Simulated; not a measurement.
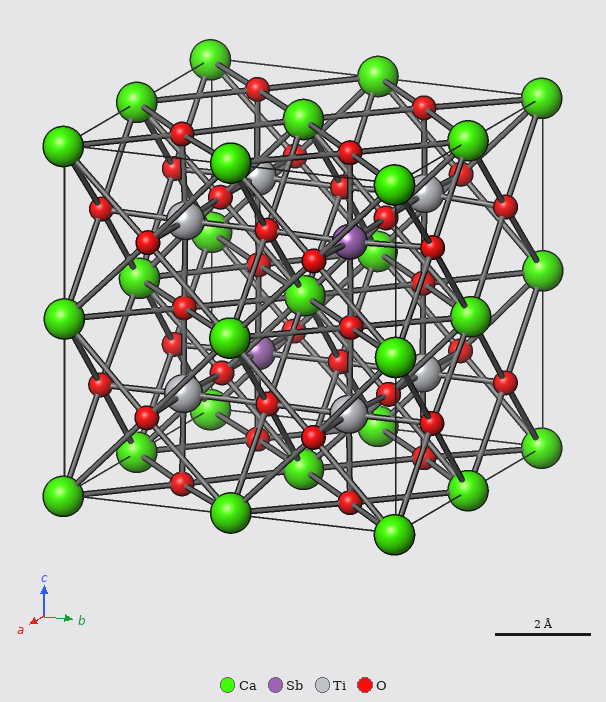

**Figure 1.** The starting structure (ball-and-stick view of the cell of the calculation, seen slightly off an axis).

# Ca$_{8}$Sb$_{2}$Ti$_{6}$O$_{24}$: geometry relaxation (part 1 of 2)

- system: Ca$_{8}$Sb$_{2}$Ti$_{6}$O$_{24}$ (defect cell, 40 atoms in the cell)
- method: DFT, PBEsol, PAW, plane waves

### The input
```yaml
crystal:
  lattice:
    - [7.682614, 0.000000, 0.000000]
    - [0.000000, 7.682614, 0.000000]
    - [0.000000, 0.000000, 7.682614]
  atoms:
    - { symbol: Ca, position: [0.998928, 0.995722, 0.994979] }
    - { symbol: Ca, position: [0.997682, 0.998442, 0.501985] }
    - { symbol: Ca, position: [0.998883, 0.501396, 0.003090] }
    - { symbol: Ca, position: [0.997529, 0.498244, 0.502305] }
    - { symbol: Ca, position: [0.500539, 0.996197, 0.997697] }
    - { symbol: Ca, position: [0.501176, 0.004693, 0.495902] }
    - { symbol: Ca, position: [0.497944, 0.498236, 0.003355] }
    - { symbol: Ca, position: [0.498210, 0.502749, 0.499885] }
    - { symbol: Sb, position: [0.248991, 0.250408, 0.249120] }
    - { symbol: Sb, position: [0.751189, 0.750937, 0.744402] }
    - { symbol: Ti, position: [0.249879, 0.248005, 0.751208] }
    - { symbol: Ti, position: [0.253352, 0.749280, 0.245953] }
    - { symbol: Ti, position: [0.245644, 0.752204, 0.757312] }
    - { symbol: Ti, position: [0.748051, 0.247656, 0.254283] }
    - { symbol: Ti, position: [0.750105, 0.254196, 0.749873] }
    - { symbol: Ti, position: [0.753885, 0.749270, 0.251824] }
    - { symbol: O, position: [0.250732, 0.249621, 0.001024] }
    - { symbol: O, position: [0.246291, 0.251261, 0.498714] }
    - { symbol: O, position: [0.252069, 0.752904, 0.003875] }
    - { symbol: O, position: [0.249833, 0.749559, 0.501579] }
    - { symbol: O, position: [0.755712, 0.245999, 0.997876] }
    - { symbol: O, position: [0.746429, 0.248599, 0.499351] }
    - { symbol: O, position: [0.752213, 0.751761, 0.999315] }
    - { symbol: O, position: [0.748514, 0.753049, 0.499353] }
    - { symbol: O, position: [0.000872, 0.248959, 0.247814] }
    - { symbol: O, position: [0.002114, 0.252815, 0.749196] }
    - { symbol: O, position: [0.996496, 0.749883, 0.245772] }
    - { symbol: O, position: [0.997128, 0.751789, 0.750827] }
    - { symbol: O, position: [0.496532, 0.251970, 0.251589] }
    - { symbol: O, position: [0.500877, 0.249013, 0.754523] }
    - { symbol: O, position: [0.498619, 0.755607, 0.246219] }
    - { symbol: O, position: [0.503428, 0.749963, 0.751241] }
    - { symbol: O, position: [0.253625, 0.999484, 0.245313] }
    - { symbol: O, position: [0.249604, 0.998045, 0.746701] }
    - { symbol: O, position: [0.252418, 0.500236, 0.250361] }
    - { symbol: O, position: [0.251113, 0.506015, 0.750032] }
    - { symbol: O, position: [0.750305, 0.998140, 0.252308] }
    - { symbol: O, position: [0.748273, 0.999620, 0.754426] }
    - { symbol: O, position: [0.748014, 0.501980, 0.252588] }
    - { symbol: O, position: [0.746816, 0.499215, 0.748618] }
  symmetry: { detect: false }
kpoints:
  mp_grid: { grid: [1, 1, 1], shift: [0.25, 0.25, 0.25] }
hamiltonian:
  xc: pbesol
scf:
  occupations: { method: fermi_dirac, width: 0.01 }
relax:
  f_tol: 0.03
  max_steps: 80
  escape_saddle: false
  adjacent_minimum: "off"
output:
  forces: true
  eigenvalues: true
  populations: true
```

Run on 8 threads of Arm Neoverse-V1, 14 GiB of memory available, shared host.

Launched with:
```bash
dft run in.yaml --threads 8 --pin off --max-ram 13300MiB --runs-dir r --events-out ev --progress --plain
```

### Log
```
Pseudopotentials: kind: paw
Functional definition: PBEsol
  exchange = pbesol_x
  correlation = pbesol_c
Crystal: 40 atoms, lattice volume = 453.448 Å³
Basis set: ecut = 420 eV, 8829 PW (Γ), exchange–correlation on 108×108×108 points (8 copies of the dense FFT grid, shifted against one another)
Bands: 203, of which v1, the nominal top of the filled ones, is band 163 counted from 1 (162 counted from 0)
Symmetry: 1 space group operations
k-points: 1
Non-local potential: Ca, projectors of the file, l = 0: 3, l = 1: 2, l = 2: 2
Non-local potential: Sb, projectors of the file, l = 0: 2, l = 1: 2, l = 2: 2, l = 3: 2
Non-local potential: Ti, projectors of the file, l = 0: 3, l = 1: 2, l = 2: 3, l = 3: 1
Non-local potential: O, projectors of the file, l = 0: 2, l = 1: 2, l = 2: 1
PAW form: soft (Blöchl's): semilocal exchange-correlation on the pseudo side does not see the compensation charge
PAW frozen core: Ca, regenerated for the run's functional, and the local potential with it (the file was generated under x = pbe(κ = 0.804, μ = 0.2195149727645171), c = pbe(β = 0.06672455060314922))
PAW frozen core: Sb, regenerated for the run's functional, and the local potential with it (the file was generated under x = pbe(κ = 0.804, μ = 0.2195149727645171), c = pbe(β = 0.06672455060314922))
PAW frozen core: Ti, regenerated for the run's functional, and the local potential with it (the file was generated under x = pbe(κ = 0.804, μ = 0.2195149727645171), c = pbe(β = 0.06672455060314922))
PAW frozen core: O, regenerated for the run's functional, and the local potential with it (the file was generated under x = pbe(κ = 0.804, μ = 0.2195149727645171), c = pbe(β = 0.06672455060314922))
PAW one-centre angular grid: Ca, 110 points (default); XC on 64 Gauss nodes
PAW one-centre angular grid: Sb, 590 points (default); XC on 64 Gauss nodes
PAW one-centre angular grid: Ti, 590 points (default); XC on 64 Gauss nodes
PAW one-centre angular grid: O, 110 points (default); XC on 64 Gauss nodes
Initial density: superposition of atomic densities (neutral atoms: chi_scale 0, normalization atom), corrected by the library's trained network
Initial wavefunctions: pseudopotential atomic-orbital guess
Functional: x = pbesol(κ = 0.804, μ = 0.12345679012345678), c = pbesol(β = 0.046)
SCF iter   1: F=—  HF=-55521.379518 eV  |F-HF|=—  |Δ(HF+E_count)|=         —  Δρ=2.48e-2  dr2=2.59e0  ethr=1.77e-3  ⟨swp⟩=6.0  Hψ=855  notcnv=0  defer=19
preconditioner: auto → Resta (q_TF=auto, 2.582 Å⁻¹)  ε∞=4.8  [insulator: Δε(μ)=0.090 eV  Ē_g=13.940 eV  σ=0.010 eV  W_gap=0.98  n_scr=122 (ndim 8)  ℏωp=27.1 eV  f_vac=0.000  D(μ)=4.76/eV (n_scr^D=18)  ε∞_Penn≈4.8]
SCF iter   2: F=—  HF=-55520.892656 eV  |F-HF|=—  |Δ(HF+E_count)|=   4.87e-1  Δρ=7.39e-3  dr2=3.39e-1  ethr=7.95e-4  ⟨swp⟩=3.0  Hψ=340  notcnv=0  defer=29
SCF iter   3: F=—  HF=-55520.834937 eV  |F-HF|=—  |Δ(HF+E_count)|=   5.77e-2  Δρ=2.69e-3  dr2=4.04e-2  ethr=1.04e-4  ⟨swp⟩=2.0  Hψ=256  notcnv=0  defer=29
SCF iter   4: F=—  HF=-55520.830590 eV  |F-HF|=—  |Δ(HF+E_count)|=   4.35e-3  Δρ=2.71e-3  dr2=1.57e-2  ethr=1.24e-5  ⟨swp⟩=3.0  Hψ=353  notcnv=0  defer=29
SCF iter   5: F=—  HF=-55520.827800 eV  |F-HF|=—  |Δ(HF+E_count)|=   2.79e-3  Δρ=5.30e-4  dr2=7.08e-4  ethr=4.81e-6  ⟨swp⟩=2.0  Hψ=215  notcnv=0  defer=29
SCF iter   6: F=—  HF=-55520.827757 eV  |F-HF|=—  |Δ(HF+E_count)|=   4.32e-5  Δρ=3.63e-4  dr2=2.75e-4  ethr=2.17e-7  ⟨swp⟩=4.0  Hψ=249  notcnv=0  defer=28
SCF iter   7: F=—  HF=-55520.827735 eV  |F-HF|=—  |Δ(HF+E_count)|=   2.22e-5  Δρ=8.57e-5  dr2=3.07e-5  ethr=8.45e-8  ⟨swp⟩=2.0  Hψ=177  notcnv=0  defer=28
SCF iter   8: F=-55520.827732 eV  HF=-55520.827735 eV  |F-HF|=3.42e-6  |Δ(HF+E_count)|=   6.88e-7  Δρ=4.57e-5  dr2=6.70e-6  ethr=6.90e-9  ⟨swp⟩=17.0  Hψ=1102  notcnv=0
SCF 1 converged in 8 iterations: F = -55520.827732 eV  dr2 = 6.70e-6
  greatest PAW one-centre occupation: 0.999 electrons in one spin orbital (limit 2), on the Sb atom at site 9 (counted from 0), in its partial waves of l = 2
relax step   1: F+E_penalty+E_count = -55520.82773205 eV  Δ(F+E_penalty+E_count) = +0.000e0 eV  max|allowed force component| = 1.988e0 eV/Å  Δτ_max = 0.0000 Å  (8 SCF iters, dr2 threshold 2.25e-5 eV, accepted)
Initial density: handed on by an earlier stage of this run
Initial wavefunctions: those handed on with the density
iter 1 solved again at ethr=2.30e-4 eV; its pass at ethr=3.10e-3 eV (dr2=7.50e-1 eV) is discarded
SCF iter   1: F=—  HF=-55521.230707 eV  |F-HF|=—  |Δ(HF+E_count)|=         —  Δρ=1.04e-2  dr2=7.15e-1  ethr=2.30e-4  ⟨swp⟩=2.0  Hψ=677  notcnv=0  defer=28
preconditioner: auto → Resta (q_TF=auto, 2.582 Å⁻¹)  ε∞=4.7  [insulator: Δε(μ)=0.036 eV  Ē_g=14.161 eV  σ=0.010 eV  W_gap=0.71  n_scr=122 (ndim 8)  ℏωp=27.1 eV  f_vac=0.000  D(μ)=62.84/eV (n_scr^D=948)  ε∞_Penn≈4.7]
SCF iter   2: F=—  HF=-55521.079279 eV  |F-HF|=—  |Δ(HF+E_count)|=   1.51e-1  Δρ=4.76e-3  dr2=1.53e-1  ethr=2.19e-4  ⟨swp⟩=3.0  Hψ=309  notcnv=0  defer=28
SCF iter   3: F=—  HF=-55521.044745 eV  |F-HF|=—  |Δ(HF+E_count)|=   3.45e-2  Δρ=5.24e-3  dr2=9.36e-2  ethr=4.70e-5  ⟨swp⟩=3.0  Hψ=310  notcnv=0  defer=28
SCF iter   4: F=—  HF=-55521.034437 eV  |F-HF|=—  |Δ(HF+E_count)|=   1.03e-2  Δρ=1.05e-3  dr2=5.25e-3  ethr=2.87e-5  ⟨swp⟩=2.0  Hψ=212  notcnv=0  defer=28
SCF iter   5: F=—  HF=-55521.033414 eV  |F-HF|=—  |Δ(HF+E_count)|=   1.02e-3  Δρ=6.27e-4  dr2=1.16e-3  ethr=1.61e-6  ⟨swp⟩=3.0  Hψ=239  notcnv=0  defer=28
SCF iter   6: F=—  HF=-55521.033308 eV  |F-HF|=—  |Δ(HF+E_count)|=   1.06e-4  Δρ=2.33e-4  dr2=1.40e-4  ethr=3.55e-7  ⟨swp⟩=2.0  Hψ=176  notcnv=0  defer=28
SCF iter   7: F=—  HF=-55521.033334 eV  |F-HF|=—  |Δ(HF+E_count)|=   2.58e-5  Δρ=1.46e-4  dr2=5.38e-5  ethr=3.07e-8  ⟨swp⟩=11.0  Hψ=868  notcnv=0
SCF iter   8: F=-55521.033339 eV  HF=-55521.033340 eV  |F-HF|=1.11e-6  |Δ(HF+E_count)|=   6.67e-6  Δρ=4.17e-5  dr2=5.08e-6  ethr=1.65e-8  ⟨swp⟩=4.0  Hψ=572  notcnv=0
SCF 2 converged in 8 iterations: F = -55521.033339 eV  dr2 = 5.08e-6
relax step   2: F+E_penalty+E_count = -55521.03333910 eV  Δ(F+E_penalty+E_count) = -2.056e-1 eV  max|allowed force component| = 6.274e-1 eV/Å  Δτ_max = 0.1271 Å  (8 SCF iters, dr2 threshold 1.00e-4 eV, accepted)
preconditioner: auto → Resta (q_TF=auto, 2.582 Å⁻¹)  ε∞=4.7  [insulator: Δε(μ)=0.048 eV  Ē_g=14.152 eV  σ=0.010 eV  W_gap=0.83  n_scr=122 (ndim 8)  ℏωp=27.1 eV  f_vac=0.000  D(μ)=34.61/eV (n_scr^D=388)  ε∞_Penn≈4.7]
relax step   3: F+E_penalty+E_count = -55521.27519301 eV  Δ(F+E_penalty+E_count) = -2.419e-1 eV  max|allowed force component| = 4.603e-1 eV/Å  Δτ_max = 0.2000 Å  (7 SCF iters, dr2 threshold 2.46e-5 eV, accepted)
preconditioner: auto → Resta (q_TF=auto, 2.582 Å⁻¹)  ε∞=4.7  [insulator: Δε(μ)=0.058 eV  Ē_g=14.116 eV  σ=0.010 eV  W_gap=0.90  n_scr=122 (ndim 8)  ℏωp=27.1 eV  f_vac=0.000  D(μ)=21.37/eV (n_scr^D=178)  ε∞_Penn≈4.7]
relax step   4: F+E_penalty+E_count = -55521.88621500 eV  Δ(F+E_penalty+E_count) = -6.110e-1 eV  max|allowed force component| = 8.523e-1 eV/Å  Δτ_max = 0.2000 Å  (7 SCF iters, dr2 threshold 2.11e-5 eV, accepted)
preconditioner: auto → Resta (q_TF=auto, 2.582 Å⁻¹)  ε∞=4.7  [insulator: Δε(μ)=0.048 eV  Ē_g=14.034 eV  σ=0.010 eV  W_gap=0.83  n_scr=122 (ndim 8)  ℏωp=27.1 eV  f_vac=0.000  D(μ)=31.34/eV (n_scr^D=340)  ε∞_Penn≈4.7]
relax step   5: F+E_penalty+E_count = -55523.19440647 eV  Δ(F+E_penalty+E_count) = -1.308e0 eV  max|allowed force component| = 6.853e-1 eV/Å  Δτ_max = 0.2000 Å  (8 SCF iters, dr2 threshold 1.00e-4 eV, accepted)
preconditioner: auto → Resta (q_TF=auto, 2.582 Å⁻¹)  ε∞=4.8  [insulator: Δε(μ)=0.064 eV  Ē_g=13.902 eV  σ=0.010 eV  W_gap=0.92  n_scr=122 (ndim 8)  ℏωp=27.1 eV  f_vac=0.000  D(μ)=15.27/eV (n_scr^D=122)  ε∞_Penn≈4.8]
relax step   6: F+E_penalty+E_count = -55524.08845689 eV  Δ(F+E_penalty+E_count) = -8.941e-1 eV  max|allowed force component| = 4.483e-1 eV/Å  Δτ_max = 0.1949 Å  (8 SCF iters, dr2 threshold 1.00e-4 eV, accepted)
preconditioner: auto → Resta (q_TF=auto, 2.582 Å⁻¹)  ε∞=4.9  [insulator: Δε(μ)=0.035 eV  Ē_g=13.823 eV  σ=0.010 eV  W_gap=0.70  n_scr=122 (ndim 8)  ℏωp=27.1 eV  f_vac=0.001  D(μ)=51.49/eV (n_scr^D=738)  ε∞_Penn≈4.9]
relax step   7: F+E_penalty+E_count = -55524.36341731 eV  Δ(F+E_penalty+E_count) = -2.750e-1 eV  max|allowed force component| = 1.702e-1 eV/Å  Δτ_max = 0.2000 Å  (9 SCF iters, dr2 threshold 8.60e-5 eV, accepted)
preconditioner: auto → Resta (q_TF=auto, 2.582 Å⁻¹)  ε∞=4.9  [insulator: Δε(μ)=0.048 eV  Ē_g=13.811 eV  σ=0.010 eV  W_gap=0.83  n_scr=122 (ndim 8)  ℏωp=27.1 eV  f_vac=0.001  D(μ)=30.93/eV (n_scr^D=340)  ε∞_Penn≈4.9]
relax step   8: F+E_penalty+E_count = -55524.52315252 eV  Δ(F+E_penalty+E_count) = -1.597e-1 eV  max|allowed force component| = 2.562e-1 eV/Å  Δτ_max = 0.2000 Å  (10 SCF iters, dr2 threshold 4.17e-6 eV, accepted)
preconditioner: auto → Resta (q_TF=auto, 2.582 Å⁻¹)  ε∞=4.9  [insulator: Δε(μ)=0.070 eV  Ē_g=13.785 eV  σ=0.010 eV  W_gap=0.94  n_scr=122 (ndim 8)  ℏωp=27.1 eV  f_vac=0.001  D(μ)=11.65/eV (n_scr^D=80)  ε∞_Penn≈4.9]
relax step   9: F+E_penalty+E_count = -55524.76628720 eV  Δ(F+E_penalty+E_count) = -2.431e-1 eV  max|allowed force component| = 4.039e-1 eV/Å  Δτ_max = 0.1954 Å  (8 SCF iters, dr2 threshold 9.46e-6 eV, accepted)
preconditioner: auto → Resta (q_TF=auto, 2.582 Å⁻¹)  ε∞=4.9  [insulator: Δε(μ)=0.087 eV  Ē_g=13.761 eV  σ=0.010 eV  W_gap=0.97  n_scr=122 (ndim 8)  ℏωp=27.1 eV  f_vac=0.000  D(μ)=5.17/eV (n_scr^D=26)  ε∞_Penn≈4.9]
relax step  10: F+E_penalty+E_count = -55525.03431307 eV  Δ(F+E_penalty+E_count) = -2.680e-1 eV  max|allowed force component| = 1.432e-1 eV/Å  Δτ_max = 0.2000 Å  (7 SCF iters, dr2 threshold 1.00e-4 eV, accepted)
preconditioner: auto → Resta (q_TF=auto, 2.582 Å⁻¹)  ε∞=4.9  [insulator: Δε(μ)=0.131 eV  Ē_g=13.741 eV  σ=0.010 eV  W_gap=1.00  n_scr=122 (ndim 8)  ℏωp=27.1 eV  f_vac=0.000  D(μ)=0.59/eV (n_scr^D=0)  ε∞_Penn≈4.9]
relax step  11: F+E_penalty+E_count = -55525.00168395 eV  Δ(F+E_penalty+E_count) = +3.263e-2 eV  max|allowed force component| = 2.609e-1 eV/Å  Δτ_max = 0.0741 Å  (7 SCF iters, dr2 threshold 2.58e-6 eV, rejected (line search))
preconditioner: auto → Resta (q_TF=auto, 2.582 Å⁻¹)  ε∞=4.9  [insulator: Δε(μ)=0.090 eV  Ē_g=13.745 eV  σ=0.010 eV  W_gap=0.98  n_scr=122 (ndim 8)  ℏωp=27.1 eV  f_vac=0.000  D(μ)=4.28/eV (n_scr^D=18)  ε∞_Penn≈4.9]
relax step  12: F+E_penalty+E_count = -55525.04287575 eV  Δ(F+E_penalty+E_count) = -8.563e-3 eV  max|allowed force component| = 8.507e-2 eV/Å  Δτ_max = 0.0355 Å  (8 SCF iters, accepted)
preconditioner: auto → Resta (q_TF=auto, 2.582 Å⁻¹)  ε∞=4.9  [insulator: Δε(μ)=0.134 eV  Ē_g=13.743 eV  σ=0.010 eV  W_gap=1.00  n_scr=122 (ndim 8)  ℏωp=27.1 eV  f_vac=0.000  D(μ)=0.52/eV (n_scr^D=0)  ε∞_Penn≈4.9]
relax step  13: F+E_penalty+E_count = -55525.04761458 eV  Δ(F+E_penalty+E_count) = -4.739e-3 eV  max|allowed force component| = 5.851e-2 eV/Å  Δτ_max = 0.0317 Å  (7 SCF iters, dr2 threshold 9.10e-7 eV, accepted)
preconditioner: auto → Resta (q_TF=auto, 2.582 Å⁻¹)  ε∞=4.9  [insulator: Δε(μ)=0.111 eV  Ē_g=13.727 eV  σ=0.010 eV  W_gap=0.99  n_scr=122 (ndim 8)  ℏωp=27.1 eV  f_vac=0.000  D(μ)=1.52/eV (n_scr^D=0)  ε∞_Penn≈4.9]
relax step  14: F+E_penalty+E_count = -55525.04837344 eV  Δ(F+E_penalty+E_count) = -7.589e-4 eV  max|allowed force component| = 6.236e-2 eV/Å  Δτ_max = 0.0140 Å  (6 SCF iters, dr2 threshold 1.21e-6 eV, accepted)
preconditioner: auto → Resta (q_TF=auto, 2.582 Å⁻¹)  ε∞=4.9  [insulator: Δε(μ)=0.120 eV  Ē_g=13.726 eV  σ=0.010 eV  W_gap=1.00  n_scr=122 (ndim 8)  ℏωp=27.1 eV  f_vac=0.000  D(μ)=1.00/eV (n_scr^D=0)  ε∞_Penn≈4.9]
SCF iter   2: F=—  HF=-55525.049918 eV  |F-HF|=—  |Δ(HF+E_count)|=   7.05e-4  Δρ=4.64e-4  dr2=1.61e-3  ethr=3.20e-6  ⟨swp⟩=1.0  Hψ=234  notcnv=0  defer=29
SCF iter   3: F=—  HF=-55525.050557 eV  |F-HF|=—  |Δ(HF+E_count)|=   6.39e-4  Δρ=1.97e-4  dr2=3.50e-4  ethr=4.94e-7  ⟨swp⟩=2.0  Hψ=175  notcnv=0  defer=29
SCF iter   4: F=—  HF=-55525.050528 eV  |F-HF|=—  |Δ(HF+E_count)|=   2.97e-5  Δρ=6.80e-5  dr2=1.85e-5  ethr=1.07e-7  ⟨swp⟩=2.0  Hψ=175  notcnv=0  defer=29
iter 5 did not close the SCF: its close was put off for the readings that it lacked (scf_convergence_deferred on its scf_iter line)
SCF iter   5: F=-55525.050525 eV  HF=-55525.050526 eV  |F-HF|=4.57e-7  |Δ(HF+E_count)|=   1.75e-6  Δρ=2.14e-5  dr2=1.67e-6  ethr=5.66e-9  ⟨swp⟩=2.0  Hψ=334  notcnv=0  defer=29
SCF iter   6: F=-55525.050526 eV  HF=-55525.050526 eV  |F-HF|=6.40e-8  |Δ(HF+E_count)|=   2.67e-7  Δρ=6.35e-6  dr2=1.79e-7  ethr=5.13e-10  ⟨swp⟩=10.0  Hψ=878  notcnv=0
SCF 15 converged in 6 iterations: F = -55525.050526 eV  dr2 = 1.79e-7
  greatest PAW one-centre occupation: 0.999 electrons in one spin orbital (limit 2), on the Ti atom at site 14 (counted from 0), in its partial waves of l = 0
relax step  15: F+E_penalty+E_count = -55525.05052615 eV  Δ(F+E_penalty+E_count) = -2.153e-3 eV  max|allowed force component| = 2.459e-2 eV/Å  Δτ_max = 0.0136 Å  (6 SCF iters, dr2 threshold 1.84e-6 eV, accepted)
iter 1 solved again at ethr=5.36e-11 eV; its pass at ethr=3.10e-3 eV (dr2=1.75e-7 eV) is discarded
```
